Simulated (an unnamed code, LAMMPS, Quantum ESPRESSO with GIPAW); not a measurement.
# From 31P NMR to local structure in P2Si4Ca2Na4O17

The model is a phosphosilicate glass of 29 atoms, P2Si4Ca2Na4O17, relaxed by DFT. Its 31P parameters were calculated by GIPAW (PBE, shifts against 85 % H3PO4).

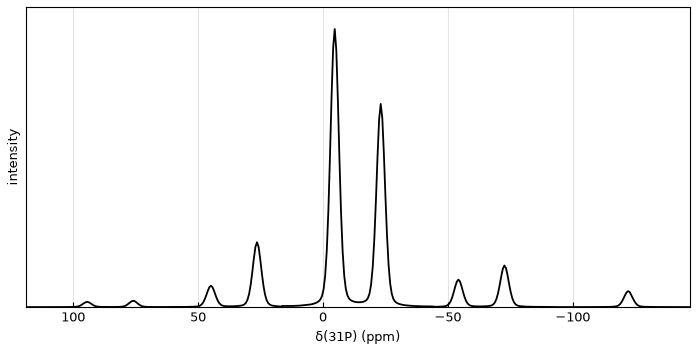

Simulated spectrum: 31P MAS at 10 kHz, 11.7 T (201.8 MHz), lines broadened by 4 ppm; rigid lattice, with dipolar and J couplings left out. Well-separated maxima, weaker and overlapping ones left out (ppm: height): 44.8: 0.08, 26.4: 0.23, -4.7: 1.00, -23.1: 0.73, -54.2: 0.10, -72.6: 0.15, -122.1: 0.06. Spinning sidebands lie 50 ppm apart.

| line | δ_iso (ppm) | span on the shift scale (ppm) |
| --- | --- | --- |
| 1 | -4.7 | 91.4 |
| 2 | -23.1 | 150.3 |

**Question.** What surrounds the P atoms behind each line?

In the model: Q1: line 1; Q2: line 2. The classes stand apart in shift.

| atom | surroundings | further | mean bond (Å) | bridge angle (°) | δ_iso (ppm) |
| --- | --- | --- | --- | --- | --- |
| P2 | Q1 | next 1 Si | 1.555 | 172 | -4.7 |
| P1 | Q2 | next 2 Si | 1.557 | 149 | -23.1 |

The mean 31P shift falls with the number of bridging anions, by 18 ppm per bridge from Q1 to Q2, the order on which Qn assignments rest, though with so few atoms angles weigh in as well. The shares of structural units belong to this one small cell, cooled at 10 K/ps, and are not those of a real glass. The k mesh (2×2×2, shifted) is coarse and was not converged for this cell. The reference line of 31P has a scatter of 0.93 ppm.

Measured cost of this study's runs, whether or not they are used above (PBE, Na4Ca2Si4P2O17, 29 atoms, k-mesh 2×2×2, cutoff 70 Ry), all on 4 MPI ranks of Intel Xeon 6975P-C (Granite Rapids), shared host:

| program | run | wall time |
| --- | --- | --- |
| Quantum ESPRESSO's pw.x | SCF | 4.3 min |
| Quantum ESPRESSO's gipaw.x | NMR shieldings | 43 min |

Each time is that of one step. Some steps read the files of earlier runs, which need not all be listed here.

[Hosts, paths, dates, database ids (printed as entryN), source tags and the programs' standing remarks are cut or masked in the printed files.]

[Where a shifted k mesh is named, it is that of the shielding runs; field gradients and relaxations by the unnamed code can have run on the unshifted mesh.]

[This study's Quantum ESPRESSO runs used a patched development version (8.0dev).]
